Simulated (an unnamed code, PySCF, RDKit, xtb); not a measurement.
# AgCOF: a search for the lowest isomer, part 2 of 2

Given the formula AgCOF and nothing else, which arrangement of the atoms is the most stable in the gas at 298.15 K, and what are its properties?

xtb, the unnamed code and PySCF; isolated molecules. Earlier steps stand in the parts before.

**13. Frequencies after a tight-binding relaxation (GFN2-xTB)**

The input, start.xyz:

```xyz
4
c012
C      0.000000     0.000000    -1.157556
Ag     0.000000     0.000000     0.766227
F      0.000000     0.000000     2.685452
O      0.000000     0.000000    -2.294124
```

Started as:

```console
$ xtb start.xyz --gfn 2 --ohess tight
```

The log of the run, shortened:

```text
* xtb version 6.7.1
[...]
          :  # basis functions                  22          :
[...]
          :  # electrons                        28          :
[...]
          :  Hamiltonian                  GFN2-xTB          :
[...]
          :  net charge                          0          :
          :  unpaired electrons                  0          :
[...]
   *** convergence criteria satisfied after 13 iterations ***
[...]
   *** GEOMETRY OPTIMIZATION CONVERGED AFTER 6 ITERATIONS ***
[...]
   *** convergence criteria satisfied after 3 iterations ***
[...]
         ::                     SUMMARY                     ::
         :::::::::::::::::::::::::::::::::::::::::::::::::::::
         :: total energy             -14.805039858846 Eh    ::
         :: gradient norm              0.000028155790 Eh/a0 ::
         :: HOMO-LUMO gap              1.979097217269 eV    ::
         ::.................................................::
         :: SCC energy               -14.888216230747 Eh    ::
         :: -> isotropic ES            0.054518459647 Eh    ::
         :: -> anisotropic ES          0.002704573413 Eh    ::
         :: -> anisotropic XC         -0.000182177277 Eh    ::
         :: -> dispersion             -0.001766899199 Eh    ::
         :: repulsion energy           0.083176371900 Eh    ::
         :: add. restraining           0.000000000000 Eh    ::
         :: total charge               0.000000000000 e     ::
         :::::::::::::::::::::::::::::::::::::::::::::::::::::
[...]
        14        2.0000           -0.4083439             -11.1116 (HOMO)
        15                         -0.3356134              -9.1325 (LUMO)
[...]
     #   Z          covCN         q      C6AA      α(0)
     1   6 C        1.744     0.142    27.829     8.533
     2  47 Ag       1.589     0.288   249.090    32.639
Molecule has the following symmetry elements: (Cinf) (sigma)
It seems to be the Cinfv point group
     3   9 F        0.700    -0.404    13.583     4.352
     4   8 O        0.857    -0.026    15.465     5.272
[...]
          | TOTAL ENERGY              -14.805039858847 Eh   |
          | TOTAL ENTHALPY            -14.790348459859 Eh   |
          | TOTAL FREE ENERGY         -14.824720063943 Eh   |
          | GRADIENT NORM               0.000028149339 Eh/α |
[...]
```

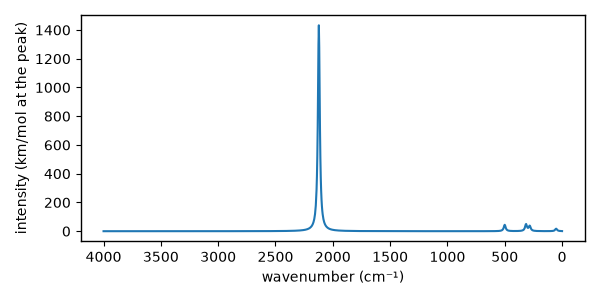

Harmonic infrared spectrum, unscaled, lines broadened by 10 cm⁻¹.

**14. Electronic excitations (TD-PBE0/def2-SVPD)**

An in-house driver calls PySCF's response routines at TD-PBE0/def2-SVPD; it has no typed input.

The log of the run:

```text
coarse grid: 23872 points
cycle   1  E = -358.8670257011  dE = -1.138e+01  |g| = 1.806e+00  |ddm| = 9.067e+00
cycle   2  E = -335.0273764606  dE =  2.384e+01  |g| = 7.029e+00  |ddm| = 1.387e+02
cycle   3  E = -359.6289997521  dE = -2.460e+01  |g| = 7.304e-01  |ddm| = 1.411e+02
cycle   4  E = -359.6747847394  dE = -4.578e-02  |g| = 7.293e-01  |ddm| = 2.104e+00
cycle   5  E = -359.7592378535  dE = -8.445e-02  |g| = 1.668e-01  |ddm| = 5.505e-01
cycle   6  E = -359.7635797855  dE = -4.342e-03  |g| = 8.926e-02  |ddm| = 2.118e-01
cycle   7  E = -359.7649942622  dE = -1.414e-03  |g| = 2.870e-02  |ddm| = 6.677e-02
cycle   8  E = -359.7651493730  dE = -1.551e-04  |g| = 2.607e-03  |ddm| = 3.815e-02
cycle   9  E = -359.7651509832  dE = -1.610e-06  |g| = 7.238e-04  |ddm| = 4.029e-03
final grid: 48464 points
cycle  10  E = -359.7650988234  dE =  1.128e-07  |g| = 1.033e-03  |ddm| = 2.473e-03
cycle  11  E = -359.7650980807  dE =  7.428e-07  |g| = 2.176e-03  |ddm| = 3.188e-03
cycle  12  E = -359.7650990346  dE = -9.540e-07  |g| = 1.922e-04  |ddm| = 2.122e-03
cycle  13  E = -359.7650990400  dE = -5.410e-09  |g| = 6.279e-05  |ddm| = 2.003e-04
cycle  14  E = -359.7650990408  dE = -7.997e-10  |g| = 3.545e-06  |ddm| = 6.601e-05
converged SCF energy = -359.7650990408

Static polarisability (au): isotropic 40.436, principal 30.553 30.553 60.203

Singlet excitations
state   eV       nm        f      main configurations
  1   4.4284    280.0   0.02576   H->L+1 0.99
  2   4.4284    280.0   0.02576   H->L 0.99
  3   4.7480    261.1   0.00000   H-1->L+1 0.49, H-2->L 0.49
  4   4.8134    257.6   0.00000   H-2->L 0.48, H-1->L+1 0.48
  5   4.8134    257.6   0.00000   H-1->L 0.48, H-2->L+1 0.48
  6   5.5468    223.5   0.16725   H-1->L 0.47, H-2->L+1 0.47
  7   6.4253    193.0   0.00000   H-3->L+1 0.50, H-4->L 0.50
  8   6.4253    193.0   0.00000   H-3->L 0.50, H-4->L+1 0.50

Triplet excitations (Tamm-Dancoff, eV): 4.1032 4.1032 4.5383
```

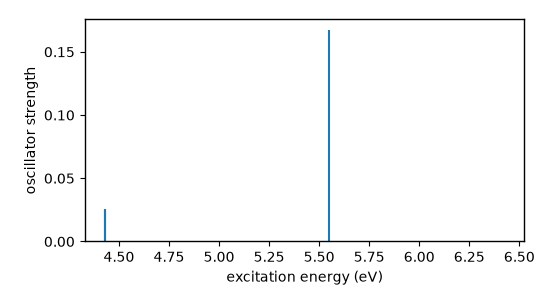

Vertical excitations as sticks.

The roots found:

| excited state | energy (eV) | strength |
| --- | --- | --- |
| 1 | 4.428 | 0.0258 |
| 2 | 4.428 | 0.0258 |
| 3 | 4.748 | 0.0000 |
| 4 | 4.813 | 0.0000 |
| 5 | 4.813 | 0.0000 |
| 6 | 5.547 | 0.1673 |
| 7 | 6.425 | 0.0000 |
| 8 | 6.425 | 0.0000 |

**15. The cation at the same geometry (PBE0/def2-TZVPD)**

The input, input.yaml:

```yaml
crystal:
  periodic: [false, false, false]
  atoms:
    - {symbol: C, position_ang: [0.000000, 0.000000, -1.157556]}
    - {symbol: Ag, position_ang: [0.000000, 0.000000, 0.766227]}
    - {symbol: F, position_ang: [0.000000, 0.000000, 2.685452]}
    - {symbol: O, position_ang: [0.000000, 0.000000, -2.294124]}
basis:
  gaussian:
    orbitals: def2-TZVPD
total_charge: 1
magnetization:
  spin_polarized: true
  initial_magnetization: 1
hamiltonian:
  xc: {name: PBE0}
```

Started as:

```console
$ dft run input.yaml --threads 1 --pin off --max-ram 2610MiB --events-out events.jsonl --progress --plain --runs-dir runs
```

The log of the run:

```text
Warning: RAYON_NUM_THREADS=1 ignored (pool sized by the plan → 1); use --threads N
[... 2 set-up lines as earlier in the session ...]
  parameter a = 0.25
  parameter kappa = 0.804
  parameter beta = 0.06672455060314922
  exchange = (1 - a)*pbe_x(kappa = kappa, mu = beta*pi^2/3) + a*exact_x
  correlation = pbe_c(beta = beta)
941 factors; their error is unknown
mean field evaluation 1: about -9776.1067 eV, gradient 5.8e1 eV
mean field evaluation 2: about -9571.8975 eV, gradient 1.9e2 eV
mean field evaluation 4: about -9784.3930 eV, gradient 2.6e1 eV
mean field evaluation 8: about -9786.5467 eV, gradient 4.3e-1 eV
mean field evaluation 16: about -9786.5927 eV, gradient 1.0e-3 eV
mean field evaluation 32: about -9786.1235 eV, gradient 9.9e0 eV
mean field -9786.59265492 eV, -359.6506464777 hartree, gradient 3.8e-6 eV, S^2 0.755539; 1 other end points of the search recorded, 0 dependent functions left out
reference -9786.59269216 eV, -359.6506478462 hartree; 21, 20 occupied and 136, 137 virtual orbitals, 941 factors
Total energy: -9786.59269216 eV, -359.6506478462 hartree
```

Wall time 56 s (1 thread of AMD EPYC (Zen 3), shared host); peak memory 0.5 GiB.

Difference from the parent: 10.76 eV.

**16. The anion at the same geometry (PBE0/def2-TZVPD)**

Edit input.yaml of step 15 so:

```diff
@@ -1 +1,4 @@
+basis:
+  gaussian:
+    orbitals: def2-TZVPD
 crystal:
@@ -7,6 +10,4 @@
     - {symbol: O, position_ang: [0.000000, 0.000000, -2.294124]}
-basis:
-  gaussian:
-    orbitals: def2-TZVPD
-total_charge: 1
+scf:
+  lower_state_search: "off"
 magnetization:
@@ -14,3 +15,4 @@
   initial_magnetization: 1
+total_charge: -1
 hamiltonian:
-  xc: {name: PBE0}
+  xc: pbe0
```

Started as:

```console
$ dft run input.yaml --threads 1 --pin off --max-ram 2610MiB --events-out events.jsonl --progress --plain --runs-dir runs
```

The log of the run, shortened:

```text
Warning: RAYON_NUM_THREADS=1 ignored (pool sized by the plan → 1); use --threads N
[... 2 set-up lines as earlier in the session ...]
[...]
941 factors; their error is unknown
[...]
mean field -9797.74713834 eV, -360.0605661826 hartree, gradient 6.8e-6 eV, S^2 0.753244; 0 other end points of the search recorded, 0 dependent functions left out
reference -9797.74717502 eV, -360.0605675305 hartree; 22, 21 occupied and 135, 136 virtual orbitals, 941 factors
Total energy: -9797.74717502 eV, -360.0605675305 hartree
Checks for a lower state left out: stability, starts, cluster_reference, orbital_swaps, neighbouring_geometries, increment
```

Run time: 15 s. Hardware: 1 thread of AMD EPYC (Zen 3), shared host.

Parent less the species with the added electron: 0.40 eV.

**17. The triplet at the same geometry (PBE0/def2-TZVPD)**

The input, input.yaml:

```yaml
crystal:
  periodic: [false, false, false]
  atoms:
    - {symbol: C, position_ang: [0.000000, 0.000000, -1.157556]}
    - {symbol: Ag, position_ang: [0.000000, 0.000000, 0.766227]}
    - {symbol: F, position_ang: [0.000000, 0.000000, 2.685452]}
    - {symbol: O, position_ang: [0.000000, 0.000000, -2.294124]}
basis:
  gaussian: {orbitals: def2-TZVPD}
total_charge: 0
magnetization: {spin_polarized: true, initial_magnetization: 2}
hamiltonian: {xc: pbe0}
```

Started as:

```console
$ dft run input.yaml --threads 1 --pin off --max-ram 2610MiB --events-out events.jsonl --progress --plain --runs-dir runs
```

The log of the run, shortened:

```text
Warning: RAYON_NUM_THREADS=1 ignored (pool sized by the plan → 1); use --threads N
[... 7 set-up lines as earlier in the session ...]
941 factors; their error is unknown
mean field evaluation 1: about -9787.1523 eV, gradient 4.0e1 eV
mean field evaluation 2: about -9754.0129 eV, gradient 9.8e1 eV
mean field evaluation 4: about -9792.7572 eV, gradient 5.4e0 eV
mean field evaluation 8: about -9792.8674 eV, gradient 2.9e-1 eV
mean field evaluation 16: about -9792.9118 eV, gradient 2.2e-3 eV
mean field evaluation 32: about -9792.7329 eV, gradient 1.9e0 eV
mean field -9792.91184504 eV, -359.8828724311 hartree, gradient 2.9e-5 eV, S^2 2.003512; 2 other end points of the search recorded, 0 dependent functions left out
reference -9792.91188839 eV, -359.8828740243 hartree; 22, 20 occupied and 135, 137 virtual orbitals, 941 factors
Total energy: -9792.91188839 eV, -359.8828740243 hartree
```

It took 35 s on 1 thread of AMD EPYC (Zen 3), shared host.

It lies 4.44 eV above the singlet.

**18. Stability of the closed-shell solution (PBE0/def2-SVP)**

The input, geometry.xyz:

```xyz
4
CAgFO
C      0.000000     0.000000    -1.157556
Ag     0.000000     0.000000     0.766227
F      0.000000     0.000000     2.685452
O      0.000000     0.000000    -2.294124
```

The input, run.py:

```python
from pyscf import gto, dft

mol = gto.Mole()
mol.atom = 'geometry.xyz'
mol.charge = 0
mol.max_memory = 1860
mol.verbose = 3
mol.ecp = {'Ag': 'def2-svp'}
mol.basis = 'def2-svp'
mol.build()

calc0 = dft.RKS(mol)
calc0.xc = 'pbe0'
calc0 = calc0.density_fit(auxbasis='def2-universal-jkfit')
calc0.max_cycle = 100
calc0.grids.level = 3
calc0.kernel()
if not calc0.converged:
    calc0 = calc0.newton().run(calc0.mo_coeff, calc0.mo_occ)

energy = calc0.e_tot
print('Final energy', energy)
mo_i, mo_e, stable_i, stable_e = calc0.stability(internal=True, external=True, return_status=True)
print('stable: internal', stable_i, 'external', stable_e)
```

Started as:

```console
$ OMP_NUM_THREADS=1 python run.py
```

The log of the run:

```text
converged SCF energy = -359.743532113152
Final energy -359.74353211315156
<class 'pyscf.df.df_jk.DFRKS'> wavefunction is stable in the internal stability analysis
<class 'pyscf.df.df_jk.DFRKS'> wavefunction is stable in the real -> complex stability analysis
<class 'pyscf.df.df_jk.DFRKS'> wavefunction is stable in the RHF/RKS -> UHF/UKS stability analysis
stable: internal True external True
```

**19. Outcome**

The summary covers parts 1 to 2.

```
                                                     quantity                                                                   value
                                       lowest structure found                                           [O][C][Ag][F] ‡, singlet, C∞v
                                                next finalist                        O=[C](F)[Ag], singlet, 21.4 kcal/mol higher in G
                    share at equilibrium, among the finalists                                                                 100.0 %
                                                       funnel  11 starts, 4 minima at GFN2-xTB, 7 screening runs, 3 relaxed, 2 ranked
harmonic wavenumbers, lowest and highest (r2SCAN-D4/def2-SVP)                                                        93 and 2207 cm⁻¹
                          rotational constants, same geometry                                                            0.06583 cm⁻¹
                              dipole moment (PBE0/def2-TZVPD)                                                                  5.22 D
                                HOMO energy (PBE0/def2-TZVPD)                                                                -8.49 eV
                                LUMO energy (PBE0/def2-TZVPD)                                                                -2.58 eV
                              HOMO–LUMO gap (PBE0/def2-TZVPD)                                                                 5.91 eV
                        lowest excitation (TD-PBE0/def2-SVPD)                                                     4.43 eV (f = 0.026)
          lowest triplet excitation, same level, Tamm-Dancoff                                                                 4.10 eV
                                   vertical ionisation energy                                                                10.76 eV
                                   vertical electron affinity                                                                 0.40 eV
                                vertical triplet less singlet                                                                +4.44 eV
```

`[O][C][Ag][F]` ‡ comes out lowest. The margin of 21.4 kcal/mol over the next finalist is beyond the usual error of the last level; it says nothing of structures that weren't ranked. GFN2-xTB, HF/STO-3G, r2SCAN-D4/def2-SVP, r2SCAN-D4/def2-SVP, relaxed, HF/def2-TZVPP and MP2/def2-TZVPP already put its bonding pattern lowest among the structures in one piece. A large T1 diagnostic among the finalists warns that one reference determinant may not suffice. It concerns: the finalist O=[C](F)[Ag] (singlet). Spin-orbit coupling, which matters for elements this heavy, is left out. Lowest found is not proven lowest: the search is finite, and each finalist counts with one conformer. The lowest isomer need not be the one that is made and kept in a bottle, which depends on barriers.

‡ marks the bonded skeleton alone, with all bonds drawn single: no Lewis structure was assigned that passes a check against the bond lengths.
